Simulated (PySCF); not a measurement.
# ZnS: the SCF solver's settings

The same problem is solved with other solver options, one edit a run.

Computed with PySCF 2.14.0. Level: each script names its method and basis.

2 further runs of the same task are left out: 2 that didn't finish.

## (1) Starting geometry

ZnS: 2 atoms, charge 0, spin multiplicity 1.

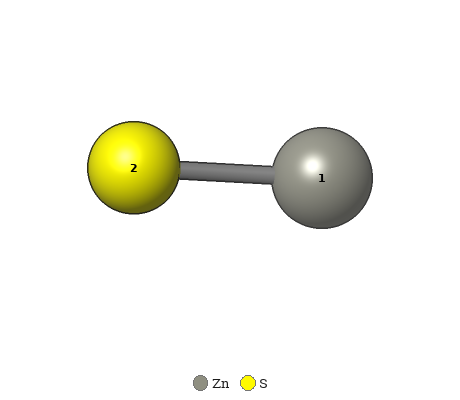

As it starts; zinc grey, sulfur yellow; atoms are numbered from 1 in the order of the file.

## (2) The run that the others are compared with

Input file input.py:

```python
from pyscf import gto, scf, mp

mol = gto.M(
    atom='Zn 0 0 0; S 0 0 2.023',
    basis='pcseg-1',
    charge=0,
    spin=0,
    verbose=3,
)
mf = scf.RHF(mol)
mf.kernel()
mp.MP2(mf, frozen=10).kernel()
mf.dip_moment()
print('orbital energies (hartree):', mf.mo_energy[..., max(0, mol.nelec[1]-3):mol.nelec[0]+3].round(4))
```

On the command line:

```console
> OMP_NUM_THREADS=1 python input.py
```

Its log is not repeated here.

It gives: E(SCF) = -2175.022360 Eh, E(MP2) − E(SCF) = -0.42815 Eh, μ = 7.99 D (of the SCF density).

The bond length is a typed value, not an optimised one.

## (3) Damping 0.8

Run 1 changes damping: none → 0.8.

Edit input.py of step 2 so:

```diff
@@ -10,2 +10,4 @@
 mf = scf.RHF(mol)
+mf.damp = 0.8
+mf.diis_start_cycle = 8
 mf.kernel()
```

On the command line:

```console
> OMP_NUM_THREADS=1 python input.py
```

The log of the run:

```text
converged SCF energy = -2175.02235973714
E(RMP2) = -2175.45050862348  E_corr = -0.428148886339505
E(SCS-RMP2) = -2175.41151055661  E_corr = -0.389150819467318
Dipole moment(X, Y, Z, Debye): -0.00000,  0.00000, -7.99349
orbital energies (hartree): [-0.3777 -0.3169 -0.3169 -0.0418  0.2101  0.2101]
```

Wall time 1 s (1 thread of Arm Neoverse V2, shared host).

Outcome: E(SCF) = -2175.022360 Eh (no change), E(MP2) − E(SCF) = -0.42815 Eh, μ = 7.99 D (of the SCF density).

The script also starts DIIS later, which adds to the count of cycles.

## (4) Second-order solver on

Run 2 changes second-order solver: off → on.

Edit input.py of step 2 so:

```diff
@@ -10,2 +10,3 @@
 mf = scf.RHF(mol)
+mf = mf.newton()
 mf.kernel()
```

On the command line:

```console
> OMP_NUM_THREADS=1 python input.py
```

The log of the run:

```text
converged SCF energy = -2175.02235973712
E(RMP2) = -2175.45050910868  E_corr = -0.428149371564851
E(SCS-RMP2) = -2175.41151098827  E_corr = -0.38915125114811
Dipole moment(X, Y, Z, Debye):  0.00000,  0.00000, -7.99348
orbital energies (hartree): [-0.3777 -0.3169 -0.3169 -0.0418  0.2101  0.2101]
```

Run time: 1 s. Hardware: 1 thread of Arm Neoverse V2, shared host.

Result: E(SCF) = -2175.022360 Eh (no change), E(MP2) − E(SCF) = -0.42815 Eh, μ = 7.99 D (of the SCF density).

## (5) Level shift 0.5 hartree

Run 3 changes level shift: none → 0.5 hartree.

Edit input.py of step 2 so:

```diff
@@ -10,2 +10,3 @@
 mf = scf.RHF(mol)
+mf.level_shift = 0.5
 mf.kernel()
```

On the command line:

```console
> OMP_NUM_THREADS=1 python input.py
```

The log of the run:

```text
converged SCF energy = -2175.02235973703
E(RMP2) = -2175.45050871983  E_corr = -0.428148982795007
E(SCS-RMP2) = -2175.41151063934  E_corr = -0.389150902310155
Dipole moment(X, Y, Z, Debye): -0.00000,  0.00000, -7.99352
orbital energies (hartree): [-0.3777 -0.3169 -0.3169 -0.0418  0.2101  0.2101]
```

Run time: 1 s. Hardware: 1 thread of Arm Neoverse V2, shared host.

Result: E(SCF) = -2175.022360 Eh (no change), E(MP2) − E(SCF) = -0.42815 Eh, μ = 7.99 D (of the SCF density).

## (6) Comparison

| run | E(SCF) (hartree) | from base (eV) | gap (eV) | SCF dipole (D) | after the SCF |
| --- | --- | --- | --- | --- | --- |
| base | -2175.022360 | 0 | 7.49 | 7.99 | MP2 correlation -11.651 eV, core frozen |
| damping 0.8 | -2175.022360 | 0.0000 | 7.49 | 7.99 | MP2 correlation -11.651 eV, core frozen |
| second-order solver on | -2175.022360 | 0.0000 | 7.49 | 7.99 | MP2 correlation -11.651 eV, core frozen |
| level shift 0.5 hartree | -2175.022360 | 0.0000 | 7.49 | 7.99 | MP2 correlation -11.651 eV, core frozen |

Wall time on 1 thread of Arm Neoverse V2, shared host, start-up included: base 1 s; damping 0.8 1 s; second-order solver on 1 s; level shift 0.5 hartree 1 s.

**Reading.** With damping 0.8 or second-order solver on or level shift 0.5 hartree the SCF ends at the base energy.
